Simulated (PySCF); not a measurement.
**C6H13BO2Si: density, localisation and related maps**

```
atom    x (Å)    y (Å)    z (Å)
   C  -2.2362  -1.5587  -0.6826
   B  -1.8051  -0.2472   0.0677
   C  -2.5805   1.1053  -0.1613
   C  -0.5318  -0.2802   1.0237
   C   0.6600   0.3719   0.3118
   O   0.9015  -0.3427  -0.9115
   C   2.0616   0.1078  -1.5483
   C   3.1974   0.2535  -0.5467
   O   4.3551   0.3771  -0.8550
  Si   2.3634   0.2774   1.1902
   H  -3.1607  -1.4790  -1.2490
   H  -1.4405  -1.8155  -1.3821
   H  -2.3230  -2.4110  -0.0109
   H  -3.5910   1.0220   0.2387
   H  -2.1200   1.9733   0.3047
   H  -2.7025   1.3174  -1.2223
   H  -0.6946   0.2839   1.9442
   H  -0.2428  -1.2929   1.3052
   H   0.3939   1.4104   0.0512
   H   1.9056   1.1009  -2.0062
   H   2.3088  -0.6042  -2.3384
   H   2.7235   1.4548   1.9724
   H   2.5532  -0.9976   1.8737
```

Geometry: GFN2-xTB.

The calculation used PBE0/pcSseg-1, SCF density, gas phase, non-relativistic (PySCF 2.14.0).

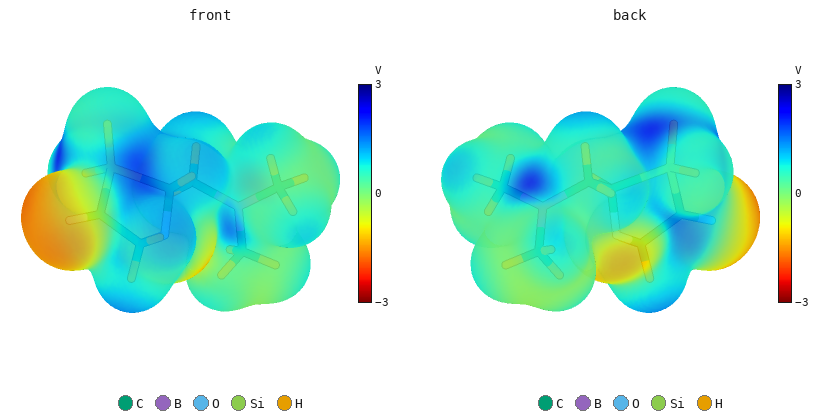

Figure 1. The electrostatic potential painted on the density surface at 0.004 e/bohr³, seen from the front and from behind; the colour scale runs from red (negative) to blue (positive).

> Where is the surface potential most negative and most positive?

The most negative region (about −1.7 V) lies over O9, the most positive (about +2.0 V) over B2 and Si10. O9 is a likely acceptor of a hydrogen bond.

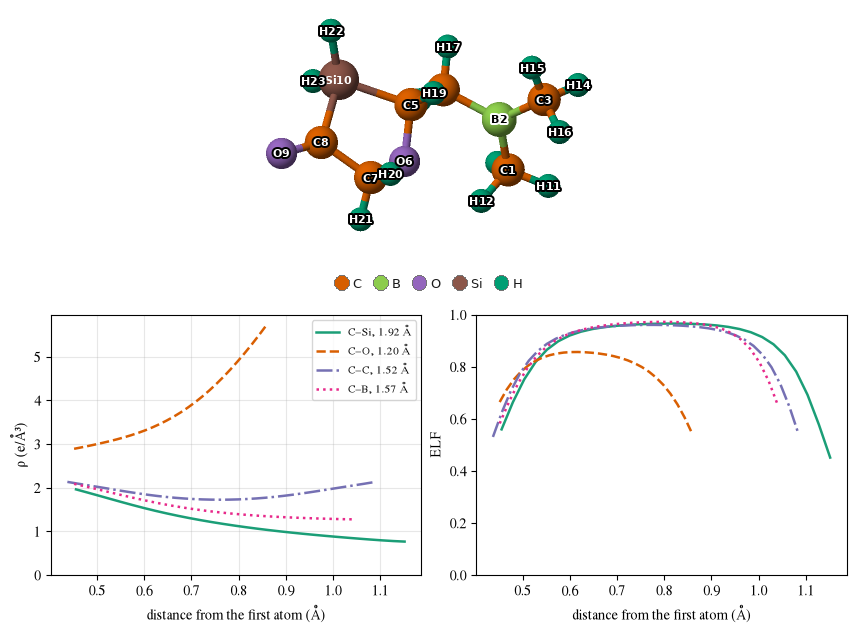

Figure 2. Total electron density and electron localisation function along straight lines between neighbouring atoms. The curves leave out the atomic cores. The structure is drawn too.

> What can be read from the curves?

C–Si (1.92 Å): ρ is about 0.92 e/Å³ halfway; the ELF peaks at about 0.95 between the atoms: a shared electron pair.
C–O (1.20 Å): the density is about 3.3 e/Å³ at the midpoint; the ELF peaks at about 0.85 between the atoms (a short, multiple covalent bond).
C–C (1.52 Å): ρ is about 1.7 e/Å³ halfway; the ELF peaks at about 0.95 between the atoms (a covalent bond).
C–B (1.57 Å): ρ at the midpoint is about 1.4 e/Å³; the ELF peaks at about 1 between the atoms, as expected for a covalent bond.

Time and hardware: the PBE0/pcSseg-1 NMR shielding run behind this (23 atoms in its input) took 2.2 min on one thread of Arm Neoverse N1, with a peak memory of 1.2 GiB. The host was shared with other jobs.
